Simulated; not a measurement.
# AuI3: single-point calculation (part 1 of 3)

AuI3 (4 atoms in the cell), computed with DFT PBE, scalar-relativistic, plane waves, PAW, spin-polarised.

The structure was built on a prototype by a generator; it need not be a known phase. It belongs to a series of runs on one base structure; here: natural orbitals of the symmetric run, filled by rank. Figures and captions count atoms from 1; the log counts them from 0 in places.

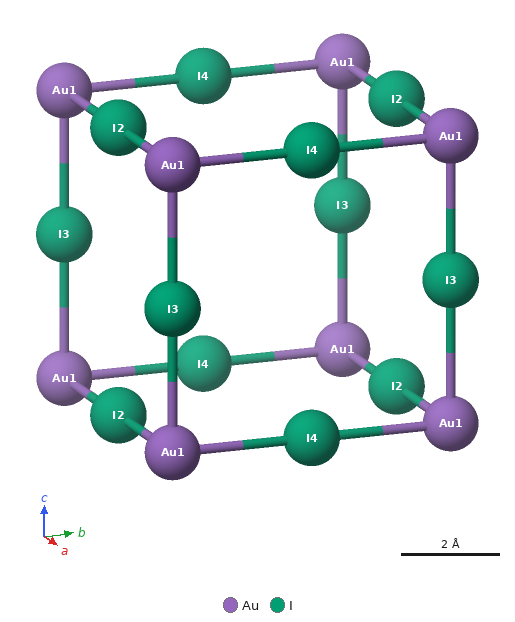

Fig. 1: The input geometry (ball-and-stick view of the cell of the calculation, seen slightly off an axis; atoms are numbered from 1 in the order of the input). An atom can appear more than once, as a periodic image. Near neighbours in the periodic cell (some may lie outside the picture): Au has 6 I at 3.07 Å; I has 2 Au at 3.07 Å.

### Input
```yaml
crystal:
  lattice:
    - [6.14039853, 0.0, 0.0]
    - [0.0, 6.14039853, 0.0]
    - [0.0, 0.0, 6.14039853]
  atoms:
    - { symbol: Au, position: [0.0, 0.0, 0.0], spin: 2.0 }
    - { symbol: I, position: [0.5, 0.0, 0.0] }
    - { symbol: I, position: [0.0, 0.0, 0.5] }
    - { symbol: I, position: [0.0, 0.5, 0.0] }
basis:
  ecutwfc: 420
  ecutrho_ratio: 4
kpoints:
  mp_grid: { grid: [3, 3, 3] }
hamiltonian:
  xc: pbe
  hubbard:
    sites:
      - { site: 0, l: d, u_eff: 0.0, starting_ns: [{ spin: up, occupation_matrix: s0up }, { spin: down, occupation_matrix: s0down }] }
    occupation_matrices:
      s0up:
        matrix:
          - [0.97, 0.0, 0.0, 0.0, 0.0]
          - [0.0, 0.97, 0.0, 0.0, 0.0]
          - [0.0, 0.0, 0.97, 0.0, 0.0]
          - [0.0, 0.0, 0.0, 0.97, 0.0]
          - [0.0, 0.0, 0.0, 0.0, 0.97]
      s0down:
        matrix:
          - [0.02, 0.0, 0.0, 0.0, 0.0]
          - [0.0, 0.97, 0.0, 0.0, 0.0]
          - [0.0, 0.0, 0.97, 0.0, 0.0]
          - [0.0, 0.0, 0.0, 0.02, 0.0]
          - [0.0, 0.0, 0.0, 0.0, 0.97]
    ns_hold: { iters: 10 }
scf:
  occupations: { method: gaussian, width: 0.05 }
  lower_state_search: "off"
  max_iter: 150
output:
  forces: true
  stress: true
  eigenvalues: true
  populations: true
  hubbard: { sites: [{ site: 0, l: d }] }
  write_density: true
  write_potential: true
  elf: true
  volumetric_format: npy
magnetization:
  spin_polarized: true
```

Run as:
```bash
dft run input.yaml --threads 2 --pin off --max-ram 3072MiB --backend cpu --events-out ev --progress --plain --runs-dir out
```

### Log
```
Au: projections on atomic orbitals take those of the free atom [Kr 4d10 4f14] 5s2 5p6 5d10 6s1, of charge +0.00 (hamiltonian.pseudopotentials.projection_atoms); the dataset's partial waves leave at most 9.9e-5 of an orbital's norm unspanned inside its sphere
I: projections on atomic orbitals take those of the free atom [Kr] 4d10 5s2 5p5, of charge +0.00 (hamiltonian.pseudopotentials.projection_atoms); the dataset's partial waves leave at most 9.4e-6 of an orbital's norm unspanned inside its sphere
Engine: dft, aarch64-unknown-linux-gnu
Pseudopotentials: kind: paw
Pseudopotential: Au, paw, valence charge 19, recommended cutoff 420 eV (normal), Au.paw
Pseudopotential: I, paw, valence charge 17, recommended cutoff 420 eV (normal), I.paw
Functional definition: PBE
  parameter kappa = 0.804
  parameter beta = 0.06672455060314922
  exchange = pbe_x(kappa = kappa, mu = beta*pi^2/3)
  correlation = pbe_c(beta = beta)
Crystal: 4 atoms, lattice volume = 231.521 Å³
Basis set: ecut = 420 eV, 4553 PW (Γ), exchange–correlation on 90×90×90 points (8 copies of the dense FFT grid, shifted against one another)
Bands: 44, of which v1, the nominal top of the filled ones, is band 35 counted from 1 (34 counted from 0)
Symmetry: 48 space group operations
Space group: Pm-3m (ITA 221), of the structure as read, at distance tolerance 6.1e-5 Å
Magnetic group: BNS 221.92 (UNI 1594), of the structure as read, at distance tolerance 6.1e-5 Å
k-points: 4 of 27
Non-local potential: Au, projectors of the file, l = 0: 3, l = 1: 2, l = 2: 2, l = 3: 1
Non-local potential: I, projectors of the file, l = 0: 2, l = 1: 2, l = 2: 2, l = 3: 2
PAW form: soft (Blöchl's): semilocal exchange-correlation on the pseudo side does not see the compensation charge
PAW one-centre angular grid: Au, 590 points (default); XC on 64 Gauss nodes
PAW one-centre angular grid: I, 590 points (default); XC on 64 Gauss nodes
Initial density: superposition of atomic densities (chi_scale 0.1, normalization cell)
Starting moments: Σ|m| = 2 μB on 1 of 4 sites
Initial wavefunctions: pseudopotential atomic-orbital guess
Functional: x = pbe(κ = 0.804, μ = 0.2195149727645171), c = pbe(β = 0.06672455060314922)
```

The run behind this (4 atoms in its input) needed 20 s of wall time on 2 threads of Arm Neoverse N1, with a peak memory of 0.53 GiB. The host was shared, and the program was a development build.
